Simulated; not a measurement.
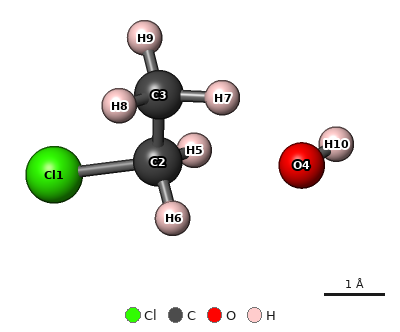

This is the input geometry for a constrained relaxation of C₂H₆ClO (charge −1). A ball-and-stick model, seen from a free direction.

The reaction that was planned forms C2–O4 and breaks Cl1–C2 (atoms numbered from 1 in input order).

All numbers below come from an electronic-structure code, RKS PBE0-D4/def2-SVPD.

Input
```yaml
crystal:
  periodic: [false, false, false]
  atoms:
    - {symbol: Cl, position_ang: [-1.340400, -2.207800, 0.040100]}
    - {symbol: C, position_ang: [-0.397000, -0.598300, 0.332500]}
    - {symbol: C, position_ang: [-0.093700, 0.065700, -0.976100]}
    - {symbol: O, position_ang: [0.753000, 1.542900, 1.100700]}
    - {symbol: H, position_ang: [0.491300, -0.906800, 0.867400]}
    - {symbol: H, position_ang: [-1.041600, -0.001100, 0.962200]}
    - {symbol: H, position_ang: [0.413600, 0.985700, -0.606500]}
    - {symbol: H, position_ang: [-0.999000, 0.313900, -1.526900]}
    - {symbol: H, position_ang: [0.565600, -0.535200, -1.601100]}
    - {symbol: H, position_ang: [1.648300, 1.341000, 1.407700]}
basis:
  gaussian: {orbitals: def2-SVPD}
total_charge: -1
hamiltonian: {xc: pbe0, dispersion: d4}
relax: {f_tol: 0.04, max_steps: 150, escape_saddle: false, constraints: [{distance: [1, 3]}, {distance: [0, 1]}]}
```

Command:
```bash
dft run in.yaml --threads 4 --pin off --events-out ev --progress --plain --max-ram 9574MiB
```

**Predict the outcome.**

After 5 geometry steps the energy has fallen by 2.92 kcal/mol. Largest force component left free by the constraints: 0.55 eV/Å at the start, 0.038 eV/Å at the end. The largest move after the best rigid fit is that of H10, 0.66 Å. By element the largest moves are H 0.66 Å, O 0.34 Å, Cl 0.10 Å, C 0.09 Å. Among the contacts that change: C3–H8 1.088 → 1.100 Å, C2–H5 1.082 → 1.090 Å, C3–H7 1.114 → 1.106 Å, O4–H10 0.968 → 0.961 Å. Bond angles that change, for instance: C2–C3–H7 99.7° → 103.4°, H5–C2–H6 111.0° → 108.8°. The run took 11 s on 4 threads of Oxide Virtual Turin-like, on a shared host.

The structure at the end:

```xyz
10

Cl   -1.4265   -2.1750    0.0673
C    -0.3716   -0.6238    0.2837
C    -0.1294    0.0266   -1.0435
O     1.0199    1.3365    1.1313
H     0.5406   -0.9654    0.7725
H    -0.9278    0.0044    0.9793
H     0.4834    0.9108   -0.7880
H    -1.0703    0.3317   -1.5257
H     0.4175   -0.6396   -1.7274
H     1.4642    1.7938    1.8507
```

After the run, drawn alike:

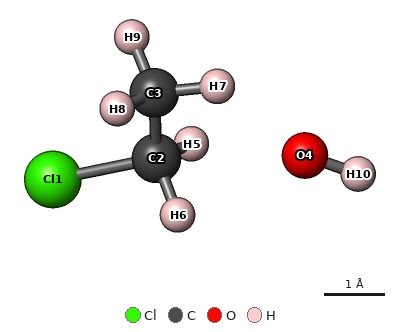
